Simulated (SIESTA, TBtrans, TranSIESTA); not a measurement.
# Green-function transport: Ag(111) with the stacking steps - + -, part 2 of 5

Which level of theory is enough for the transmission of Ag(111) with the stacking steps - + -? The current runs along the third cell vector; the first and last atoms are layers of the leads.

SIESTA 5.4.2, TranSIESTA 5.4.2 and TBtrans 5.4.2; PBE, numerical atomic orbitals (DZP), PseudoDojo norm-conserving files converted to PSML; other levels are named step by step (the session's first sound run).

So far. Step 2 (Bulk run of the lead): SIESTA lists orbital radii in bohr. The longest on the lead's atoms, 6.90 bohr, is 3.65 Å, so two such orbitals overlap up to 7.30 Å; the nearest atoms of layers two apart are 9.73 Å apart. The projectors of the pseudopotentials let the Hamiltonian reach a little farther than the overlap.

### 3. Self-consistent junction, 0 V, case PBE, DZP

This step: PBE, numerical atomic orbitals (DZP), PseudoDojo norm-conserving files converted to PSML; open system by non-equilibrium Green functions (TranSIESTA 5.4.2).

The scattering region is made self-consistent with the leads attached; the density comes from a contour in the complex plane, and the charge is free to flow in or out.

The input, DEV.fdf:

```
SystemLabel DEV
NumberOfAtoms 16
NumberOfSpecies 1
%block ChemicalSpeciesLabel
  1 47 Ag
%endblock ChemicalSpeciesLabel
LatticeConstant 1.0 Ang
%block LatticeVectors
  2.934493 0.000000 0.000000
  1.467247 2.541346 0.000000
  0.000000 0.000000 38.336058
%endblock LatticeVectors
AtomicCoordinatesFormat Ang
%block AtomicCoordinatesAndAtomicSpecies
  0.000000 0.000000 1.198002 1
  1.467247 0.847115 3.594005 1
  2.934493 1.694230 5.990009 1
  0.000000 0.000000 8.386013 1
  1.467247 0.847115 10.782016 1
  2.934493 1.694230 13.178020 1
  1.467247 0.847115 15.574024 1
  2.934493 1.694230 17.970027 1
  1.467247 0.847115 20.366031 1
  2.934493 1.694230 22.762034 1
  0.000000 0.000000 25.158038 1
  1.467247 0.847115 27.554042 1
  2.934493 1.694230 29.950045 1
  0.000000 0.000000 32.346049 1
  1.467247 0.847115 34.742052 1
  2.934493 1.694230 37.138056 1
%endblock AtomicCoordinatesAndAtomicSpecies
XC.Functional GGA
XC.Authors PBE
PAO.BasisSize DZP
PAO.EnergyShift 0.01 Ry
PAO.SplitNorm 0.15
Mesh.Cutoff 300 Ry
ElectronicTemperature 300 K
Spin non-polarized
MaxSCFIterations 200
SCF.MustConverge true
SCF.DM.Tolerance 0.002
SCF.H.Tolerance 0.03 eV
TS.SCF.DM.Tolerance 0.0001
TS.SCF.H.Tolerance 2.205e-04 Ry
SCF.Mixer.Method Pulay
SCF.Mixer.Weight 0.05
SCF.Mixer.History 10
WriteMullikenPop 1
%block kgrid.MonkhorstPack
  10 0 0 0.0
  0 10 0 0.0
  0 0 2 0.0
%endblock kgrid.MonkhorstPack
%block TS.Elecs
  Left
  Right
%endblock TS.Elecs
%block TS.Elec.Left
  HS ELEC.TSHS
  DM-init bulk
  chemical-potential Left
  semi-inf-direction -A3
  electrode-position 1
  bulk true
  Eta 0.0001 eV
  Out-of-core true
  tbt.Out-of-core false
%endblock TS.Elec.Left
%block TS.Elec.Right
  HS ELEC.TSHS
  DM-init bulk
  chemical-potential Right
  semi-inf-direction +A3
  electrode-position end -1
  bulk true
  Eta 0.0001 eV
  Out-of-core true
  tbt.Out-of-core false
%endblock TS.Elec.Right
%block TS.ChemPots
  Left
  Right
%endblock TS.ChemPots
%block TS.ChemPot.Left
  mu V/2
  contour.eq
    begin
      C-Left
      T-Left
    end
%endblock TS.ChemPot.Left
%block TS.Contour.C-Left
  part circle
  from -110.0 eV + V/2 to -10 kT + V/2
  points 40
  method g-legendre
%endblock TS.Contour.C-Left
%block TS.Contour.T-Left
  part tail
  from prev to inf
  points 10
  method g-fermi
%endblock TS.Contour.T-Left
%block TS.ChemPot.Right
  mu -V/2
  contour.eq
    begin
      C-Right
      T-Right
    end
%endblock TS.ChemPot.Right
%block TS.Contour.C-Right
  part circle
  from -110.0 eV - V/2 to -10 kT - V/2
  points 40
  method g-legendre
%endblock TS.Contour.C-Right
%block TS.Contour.T-Right
  part tail
  from prev to inf
  points 10
  method g-fermi
%endblock TS.Contour.T-Right
TS.Elecs.Neglect.Principal true
TS.Contours.Eq.Pole 2.5 eV
%block TS.Contours.nEq
  neq
%endblock TS.Contours.nEq
%block TS.Contour.nEq.neq
  part line
  from -|V|/2 - 5 kT to |V|/2 + 5 kT
  delta 0.02 eV
  method mid-rule
%endblock TS.Contour.nEq.neq
Diag.ParallelOverK true
SaveElectrostaticPotential true
DM.UseSaveDM true
SolutionMethod transiesta
TS.Voltage 0 eV
TS.SCF.dQ.Converge false
TS.Contours.nEq.Eta 0.005 eV
```

Launch:

```console
$ OMP_NUM_THREADS=1 mpirun -n 4 siesta DEV.fdf > dzp.scf0.out
```

Output:

```text
[set-up: chosen lines alone; mixer, timer, moment and ruler lines and repeats of a warning are left out throughout]
                           *  WELCOME TO SIESTA  *
reinit: Reading from file DEV.fdf
reinit: System Label: DEV
Semicore shell(s) with  8 electrons included in the valence for Ag
# WARNING: This information might be incomplete!
siesta: System type = bulk
initatomlists: Number of atoms, orbitals, and projectors:     16   304   288
redata: Spin configuration                          = none
redata: Mesh Cutoff                                 =   300.0000 Ry
redata: Max. number of SCF Iter                     =      200
Total number of electrons:   304.000000
siesta: k-grid: Number of k-points = 116
Electrode: Left has very few k-points in the semi-infinite direction, at least 20 is recommended.
ts: Voltage                                         =    0.0000 Volts
ts: Electronic temperature                          =  300.000000 K
ts: Solution method                                 =    BTD
ts:           >> Electrodes <<
ts: >> Left
ts:   Semi-infinite direction for electrode         = negative wrt. E3
ts:   Chemical shift                                =    0.000000 eV
ts:   Electronic temperature                        =  300.000000 K
ts:   Bulk H, S in electrode region                 =    T
ts: >> Right
ts:   Semi-infinite direction for electrode         = positive wrt. E3
ts:   Chemical shift                                =    0.000000 eV
ts:   Electronic temperature                        =  300.000000 K
ts:   Bulk H, S in electrode region                 =    T
ts:            >> Residual contour <<
ts:    Number of poles                              =   16
ts:          >> Equilibrium contour <<
 Left principal cell is perfect!
 Right principal cell is perfect!
Attempting to read DM, EDM from TSDE file... Failed...
Attempting to read DM from file... Failed...
transiesta: Initialization run using siesta
InitMesh: MESH = 30 x 30 x 400 = 360000
InitMesh: Mesh cutoff (required, used) =   300.000   300.890 Ry
[...]
iscf     Eharris(eV)        E_KS(eV)     FreeEng(eV)     dDmax    Ef(eV) dHmax(eV)
   scf:    1   -67250.157435   -67403.568401   -67403.592225  1.411835 -0.324616 16.222507
   scf:    2   -67282.458186   -67374.158647   -67374.176247  0.186269 -0.361396143.575416
   scf:    3   -67408.649659   -67392.425726   -67392.443646  0.009316 -0.467103117.086833
   scf:    4   -67448.860143   -67437.888993   -67437.907124  0.208855 -1.074836 24.508273
   scf:    5   -67445.997662   -67458.804940   -67458.814292  0.690579 -3.174562 72.322594
   scf:    6   -67472.618495   -67466.346869   -67466.356474  0.024911 -3.153691 51.194778
   scf:    7   -67475.183516   -67471.422318   -67471.432635  0.020177 -3.133471 29.990803
   scf:    8   -67473.689647   -67472.650225   -67472.660581  0.004906 -3.123785 21.907500
   scf:    9   -67472.483376   -67472.567386   -67472.577740  0.000414 -3.124125 22.538852
   scf:   10   -67474.399594   -67474.030326   -67474.040892  0.015670 -3.178482  3.116464
   scf:   11   -67467.345605   -67471.975320   -67471.986444  0.019945 -3.184378 26.774716
   scf:   12   -67474.076962   -67474.063584   -67474.074210  0.015148 -3.164381  0.446915
   scf:   13   -67473.926461   -67474.018439   -67474.028894  0.027559 -3.243319  3.801885
   scf:   14   -67473.910049   -67474.033803   -67474.044155  0.009752 -3.234905  3.154126
   scf:   15   -67473.990685   -67474.013451   -67474.023733  0.004259 -3.255230  4.059249
   scf:   16   -67474.044591   -67474.029831   -67474.040114  0.002611 -3.258915  3.305357
   scf:   17   -67474.051013   -67474.040888   -67474.051177  0.001533 -3.260437  2.789444
   scf:   18   -67474.075086   -67474.061627   -67474.071950  0.001909 -3.262537  1.354145
   scf:   19   -67474.068587   -67474.065647   -67474.075981  0.000963 -3.264755  0.786447
   scf:   20   -67474.065701   -67474.067389   -67474.077749  0.001537 -3.267129  0.248912
   scf:   21   -67474.067714   -67474.067614   -67474.077974  0.000691 -3.265490  0.064258
   scf:   22   -67474.067629   -67474.067629   -67474.077991  0.000398 -3.264133  0.002521
SCF Convergence by DM+H criterion
max |DM_out - DM_in|         :     0.0003975011
max |H_out - H_in|      (eV) :     0.0025208303
SCF cycle converged after 22 iterations
[...]
*  WELCOME TO TRANSIESTA  *
[...]
transiesta: Initializing bulk DM in electrodes.
[...]
transiesta: Charge distribution, target =    304.00000
Total charge                  [Q]  :    303.99773
Device                        [D]  :    189.72661
Left                          [E1] :    56.72443
Left                 / device [C1] :     0.27335
Right                         [E2] :    56.72443
Right                / device [C2] :     0.27334
Other                         [O]  :      0.27557
Excess charge                [dQ]  : -2.27111E-03
ts-q:         D        E1        C1        E2        C2         dQ
ts-q:   189.662    56.724     0.207    56.724     0.221 -0.186E+00
[...]
iscf     Eharris(eV)        E_KS(eV)     FreeEng(eV)     dDmax    Ef(eV) dHmax(eV)
ts-scf:    1   -75795.085625   -75797.721461   -75797.721461  0.035978 -3.264133  2.796001
ts-q:   189.638    56.724     0.398    56.724     0.325  0.854E-01
ts-scf:    2   -75802.967248   -75800.794253   -75800.794253  0.099109 -3.264133 21.225306
ts-q:   189.785    56.724     0.373    56.724     0.353  0.235E+00
ts-scf:    3   -75804.366941   -75802.554045   -75802.554045  0.025423 -3.264133 10.569931
ts-q:   189.776    56.724     0.345    56.724     0.261  0.106E+00
ts-scf:    4   -75797.761529   -75800.583965   -75800.583965  0.046436 -3.264133  8.152926
ts-q:   189.728    56.724     0.279    56.724     0.280  0.117E-01
ts-scf:    5   -75799.086940   -75800.157966   -75800.157966  0.034126 -3.264133  0.838085
ts-q:   189.727    56.724     0.272    56.724     0.273 -0.358E-02
ts-scf:    6   -75799.682309   -75799.930922   -75799.930922  0.003518 -3.264133  0.057285
ts-q:   189.726    56.724     0.273    56.724     0.273 -0.460E-02
ts-scf:    7   -75799.947225   -75799.939691   -75799.939691  0.000373 -3.264133  0.075618
ts-q:   189.726    56.724     0.273    56.724     0.273 -0.321E-02
ts-scf:    8   -75799.990015   -75799.964100   -75799.964100  0.000477 -3.264133  0.012577
ts-q:   189.726    56.724     0.274    56.724     0.275 -0.680E-03
ts-scf:    9   -75800.061524   -75800.011400   -75800.011400  0.000706 -3.264133  0.109663
ts-q:   189.726    56.724     0.274    56.724     0.274 -0.222E-02
ts-scf:   10   -75799.960875   -75799.987032   -75799.987032  0.000452 -3.264133  0.033716
ts-q:   189.725    56.724     0.273    56.724     0.273 -0.401E-02
ts-scf:   11   -75799.928162   -75799.958611   -75799.958611  0.000537 -3.264133  0.058356
ts-q:   189.725    56.724     0.273    56.724     0.274 -0.325E-02
ts-scf:   12   -75799.983819   -75799.970801   -75799.970801  0.000262 -3.264133  0.013352
ts-q:   189.725    56.724     0.274    56.724     0.274 -0.296E-02
ts-scf:   13   -75799.979039   -75799.974755   -75799.974755  0.000072 -3.264133  0.002612
SCF Convergence by DM+H criterion
max |DM_out - DM_in|         :     0.0000723218
max |H_out - H_in|      (eV) :     0.0026123320
     Q(TS) - Q(dev)          :    -0.0029561153
SCF cycle converged after 13 iterations
[...]
siesta: E_KS(eV) =           -67474.0020
[...]
Max    0.079467    constrained
[...]
Max    0.051193    constrained
[...]
transiesta: Charge distribution, target =    304.00000
Total charge                  [Q]  :    303.99704
Device                        [D]  :    189.72541
Left                          [E1] :    56.72443
Left                 / device [C1] :     0.27352
Right                         [E2] :    56.72443
Right                / device [C2] :     0.27368
Other                         [O]  :      0.27557
Excess charge                [dQ]  : -2.95612E-03
[...]
siesta: Final energy (eV):
siesta:  Band Struct. =   -9977.043427
siesta:       Kinetic =   23057.796344
siesta:       Hartree =   15558.776080
siesta:         Edftu =       0.000000
siesta:       Eso     =       0.000000
siesta:    Ext. field =       0.000000
siesta:         Exch. =   -9527.173025
siesta:         Corr. =    -551.477051
siesta:     Bulk bias =       0.000000
siesta:   Exch.-corr. =  -10078.650076
siesta:  Ion-electron =  -55716.977889
siesta:       Ion-ion =  -40294.946447
siesta:       Ekinion =       0.000000
siesta: D3 dispersion =       0.000000
siesta:         Total =  -67474.001989
ts:         E-dN  =       0.000000
ts:     Band Stru =   -6232.401570
ts:       Kinetic =   14414.198636
ts:      Ion-elec =  -55399.352948
ts:         Total =  -75799.974755
siesta:         Fermi =      -3.264133
siesta: Atomic forces (eV/Ang):
siesta:      1   -0.000000   -0.000000   -0.000679
siesta:      2    0.000000    0.000001   -0.001812
siesta:      3   -0.000002   -0.000000    0.074556
siesta:      4   -0.000000   -0.000001    0.051193
siesta:      5   -0.000001    0.000000    0.015049
siesta:      6   -0.000016   -0.000008    0.018127
siesta:      7    0.000015    0.000009    0.001133
siesta:      8   -0.000016   -0.000008   -0.001356
siesta:      9    0.000016    0.000009   -0.017517
siesta:     10    0.000001    0.000002   -0.014531
siesta:     11    0.000000   -0.000001   -0.003054
siesta:     12   -0.000001    0.000000   -0.000803
siesta:     13    0.000001    0.000001   -0.042243
siesta:     14    0.000003    0.000001   -0.079467
siesta:     15   -0.000001   -0.000000    0.000712
siesta:     16    0.000000    0.000001    0.000688
siesta: ----------------------------------------
siesta:    Tot   -0.000001    0.000006   -0.000004
[...]
WARNING: BASIS_ENTHALPY and BASIS_HARRIS_ENTHALPY files are deprecated. They will be removed in future releases.
[...]
Mulliken Atomic Populations:
Atom #   charge [q] valence [e]  Species
     1     0.000044   18.999956  Ag
     2    -0.000096   19.000096  Ag
     3     0.001076   18.998924  Ag
     4    -0.002659   19.002659  Ag
     5     0.006724   18.993276  Ag
     6    -0.004780   19.004780  Ag
     7     0.000983   18.999017  Ag
     8     0.001005   18.998995  Ag
     9    -0.004796   19.004796  Ag
    10     0.006709   18.993291  Ag
    11    -0.002141   19.002141  Ag
    12     0.000114   18.999886  Ag
    13    -0.000171   19.000171  Ag
    14     0.000984   18.999016  Ag
    15    -0.000084   19.000084  Ag
    16     0.000044   18.999956  Ag
--------------------
 Total     0.002956
[...]
Job completed
Job completed
```

Elapsed: 2.3 min, on 4 MPI ranks of Arm Neoverse V2, shared host; peak memory 0.9 GiB.

Numbers from this step:

| Property | Result |
| --- | --- |
| orbitals | 304 |
| excess charge of the open region | -0.00296 e |

The open region is not held to a fixed charge; it ends 0.0030 electron under neutrality, which is small.

### 4. T(E) at 0 V, case PBE, DZP

This step: PBE, numerical atomic orbitals (DZP), PseudoDojo norm-conserving files converted to PSML; open system by non-equilibrium Green functions (TBtrans 5.4.2).

With the Hamiltonian fixed, the transmission follows on an energy grid along the real axis; no further self-consistency is needed.

The input, TBT.fdf:

```
TS.Voltage 0 eV
%block TBT.k
  18 0 0 0.0
  0 18 0 0.0
  0 0 1 0.0
%endblock TBT.k
%block TBT.Contour.line
  from -1.02 eV to 1.02 eV
  delta 0.04 eV
  method mid-rule
%endblock TBT.Contour.line
TBT.T.Bulk true
TBT.DOS.Gf true
TBT.T.Eig 0
TBT.Elecs.Eta 0.0001 eV
%include DEV.fdf
```

Launch:

```console
$ OMP_NUM_THREADS=1 mpirun -n 4 tbtrans TBT.fdf > dzp.tbt0.out
```

Output:

```text
[set-up: chosen lines alone; mixer, timer, moment and ruler lines and repeats of a warning are left out throughout]
                           *  WELCOME TO TBtrans  *
reinit: Reading from file TBT.fdf
reinit: System Label: DEV
tbt: Number of transport k-points = 164
tbt: Electronic temperature (reference)             =  300.0000 K
tbt: No applied bias
tbt:           >> Electrodes <<
tbt: >> Left
tbt:   Chemical shift                               =    0.000000 eV
tbt:   Electronic temperature                       =  300.000000 K
tbt:   Electrode self-energy imaginary Eta          =  0.1000E-03 eV
tbt: >> Right
tbt:   Chemical shift                               =    0.000000 eV
tbt:   Electronic temperature                       =  300.000000 K
tbt:   Electrode self-energy imaginary Eta          =  0.1000E-03 eV
ts:              >> TBtrans contour <<
 Left principal cell is perfect!
 Right principal cell is perfect!
Region (10): [A]-device
  [ 4 -- 13 ]
  [ 1 -- 3 ]
  [ 4 -- 6 ]
  [ 14 -- 16 ]
  [ 11 -- 13 ]
Region (6): [TRI] device region
tbt: [memory] sum of electrode and sparse: 5.203 MB
tbt: Estimated file size of DEV.TBT.nc: 9.805 MB
[...]
Currents (ensure entire Fermi function window):
Left -> Right, V [V] / I [A]:  0.00000     V /  0.00000     A
Left -> Right, V [V] / P [W]:  0.00000     V /  0.00000     W
```

The job ended after 44 s (4 MPI ranks; peak memory 0.18 GiB).

Numbers from this step:

```
transmission at the Fermi level : 0.7839
open channels of the lead       : 0.8053
conductance                     : 0.7883 G₀
conductance per area            : 8.19e14 S/m²
```

One spin. Transmission against energy, zero at the Fermi level:

```
energy (eV)  transmission
     -1.000         0.651
     -0.880         0.651
     -0.760         0.654
     -0.640         0.669
     -0.520         0.705
     -0.400         0.745
     -0.280         0.776
     -0.160         0.778
     -0.040         0.791
      0.000         0.784
      0.040         0.792
      0.160         0.797
      0.280         0.804
      0.400         0.800
      0.520         0.787
      0.640         0.836
      0.760         0.878
      0.880         0.879
      1.000         0.879
```

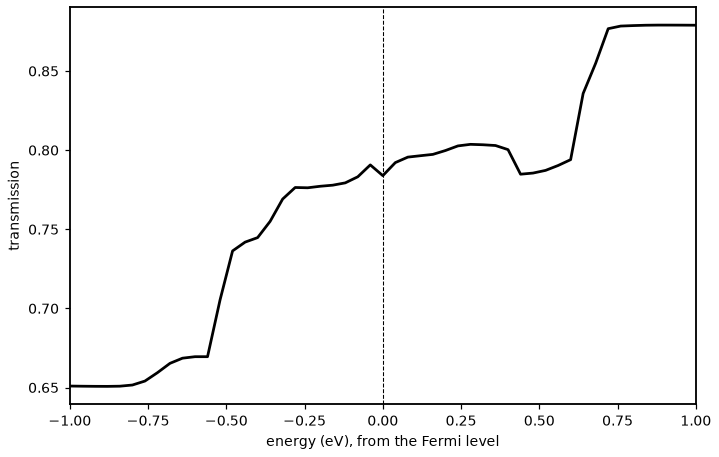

Transmission against energy.

At the mean Fermi level; k in fractions of b1, b2. Transmission by k, the first 40 of 164 rows:

```
      k1         k2    weight         t
 -0.4444  -2.09e-17  0.006173    0.9975
 -0.3889   2.33e-17  0.006173    0.9999
 -0.3333  -3.27e-18  0.006173    0.9999
 -0.2778   1.98e-18  0.006173    0.9999
 -0.2222  -1.04e-17  0.006173    0.9999
 -0.1667  -1.64e-18  0.006173    0.9999
 -0.1111  -5.22e-18  0.006173    0.9999
-0.05556  -2.61e-18  0.006173   2.21e-6
       0          0  0.003086  8.59e-10
     0.5   2.97e-17  0.003086  0.001603
 -0.4444    0.05556  0.006173    0.6728
 -0.3889    0.05556  0.006173    0.9999
 -0.3333    0.05556  0.006173    0.9999
 -0.2778    0.05556  0.006173    0.9999
 -0.2222    0.05556  0.006173    0.9999
 -0.1667    0.05556  0.006173    0.9999
 -0.1111    0.05556  0.006173    0.9999
-0.05556    0.05556  0.006173    0.9997
       0    0.05556  0.006173   2.21e-6
 0.05556    0.05556  0.006173   2.21e-6
  0.1111    0.05556  0.006173    0.9997
  0.1667    0.05556  0.006173    0.9999
  0.2222    0.05556  0.006173    0.9999
  0.2778    0.05556  0.006173    0.9999
  0.3333    0.05556  0.006173    0.9999
  0.3889    0.05556  0.006173    0.9999
  0.4444    0.05556  0.006173    0.9999
     0.5    0.05556  0.006173    0.6719
 -0.4444     0.1111  0.006173  7.11e-17
 -0.3889     0.1111  0.006173    0.9969
 -0.3333     0.1111  0.006173    0.9999
 -0.2778     0.1111  0.006173    0.9998
 -0.2222     0.1111  0.006173    0.9998
 -0.1667     0.1111  0.006173    0.9999
 -0.1111     0.1111  0.006173    0.9999
-0.05556     0.1111  0.006173    0.9999
       0     0.1111  0.006173    0.9999
 0.05556     0.1111  0.006173    0.9997
  0.1111     0.1111  0.006173    0.9999
  0.1667     0.1111  0.006173    0.9999
```

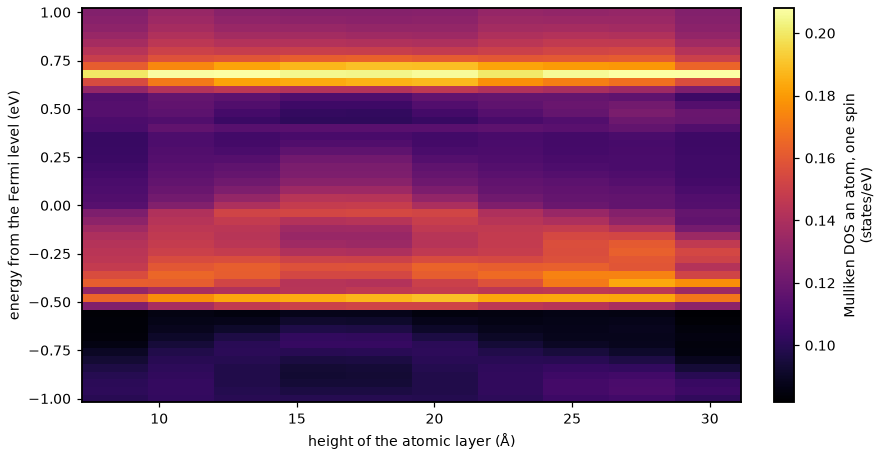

Mulliken DOS an atom, one spin over height of the atomic layer and energy from the Fermi level.

One spin. Table of open channels of the lead by energy, zero at the Fermi level:

```
energy (eV)  open channels of the lead
     -1.000                      0.670
     -0.880                      0.670
     -0.760                      0.670
     -0.640                      0.670
     -0.520                      0.707
     -0.400                      0.781
     -0.280                      0.818
     -0.160                      0.824
     -0.040                      0.824
      0.000                      0.805
      0.040                      0.805
      0.160                      0.805
      0.280                      0.805
      0.400                      0.805
      0.520                      0.805
      0.640                      0.842
      0.760                      0.879
      0.880                      0.879
      1.000                      0.879
```

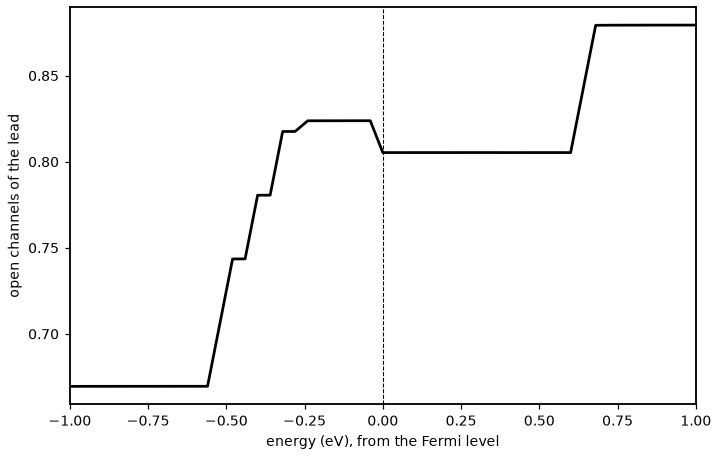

Open channels of the lead against energy.

One spin; device region. The density of states, device by energy, zero at the Fermi level; read off at these points:

```
energy (eV)  density of states, device (states/eV)
     -1.000                                   1.02
     -0.880                                  0.997
     -0.760                                  0.958
     -0.640                                  0.896
     -0.520                                   1.43
     -0.480                                   1.80
     -0.400                                   1.60
     -0.360                                   1.62
     -0.280                                   1.53
     -0.160                                   1.43
     -0.040                                   1.40
      0.000                                   1.29
      0.040                                   1.25
      0.160                                   1.16
      0.280                                   1.10
      0.400                                   1.14
      0.520                                   1.13
      0.640                                   1.74
      0.680                                   2.06
      0.760                                   1.58
      0.880                                   1.38
      1.000                                   1.30
```

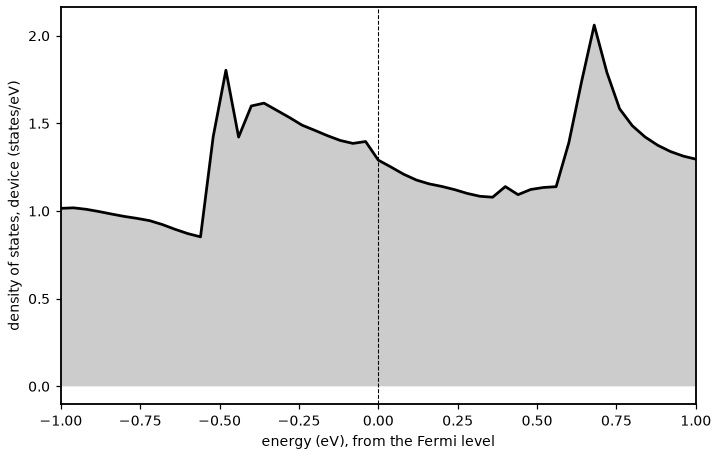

Density of states, device, plotted against energy.

The conductance is 0.788 G0. By hand: With G0 = 2e²/h = 77.48 µS, G = 0.788 × 77.48 µS = 61.1 µS, a resistance of 16.4 kΩ a cell. Per area that is a resistance of 0.00122 Ω µm².

(Continued in part 3 of 5.)

[Logs are printed without paths, hosts, clocks, repeated set-up lines and the standing remarks that a program may print on its own settings, such as how far it seeks lower states.]

[Hosts, paths, dates, database ids (printed as entryN), source tags and the programs' standing remarks are cut or masked in the printed files.]

[The hand estimate by Mott's formula is printed only where it lies within 25 % of the full integral.]
